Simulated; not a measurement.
```xyz
9
charge 0, multiplicity 1
B    -0.4507    1.2978   -0.2115
C    -0.2231   -0.1568   -0.6741
Si    0.5236   -1.0931    0.7501
O    -0.2265   -2.0058    1.6999
H     0.4793    2.0446   -0.1067
H    -1.5401    1.6740    0.0999
H    -1.1215   -0.6978   -0.9759
H     0.5746   -0.2222   -1.4265
H     1.9844   -0.8408    0.8448
```

What structure does this define?

It has 9 atoms: 1 carbon, 5 hydrogen, 1 boron, 1 oxygen and 1 silicon (CH₅BOSi). This geometry has C1 symmetry. Coordination: 1 B trigonal planar; 1 C tetrahedral; 1 Si trigonal planar.

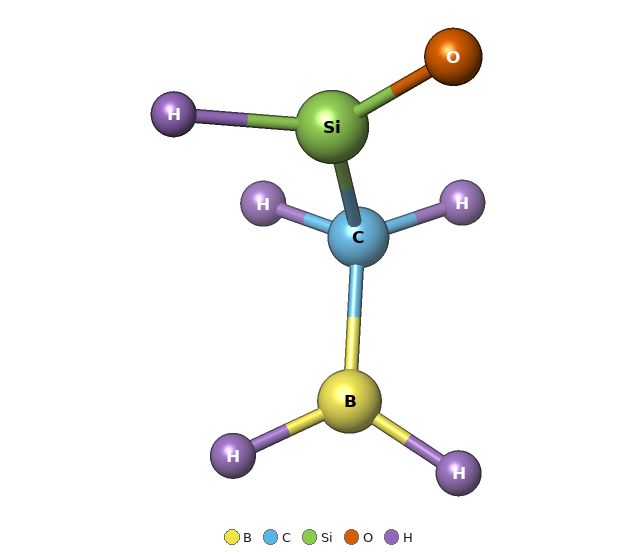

The picture comes from a calculation with the program.

Time and hardware: the B3LYP-D4/def2-TZVPP run behind this (9 atoms in its input) took 2.8 s of wall time on 2 threads of Arm Neoverse V2. The host was shared, so the time is rough. The program was a development build.
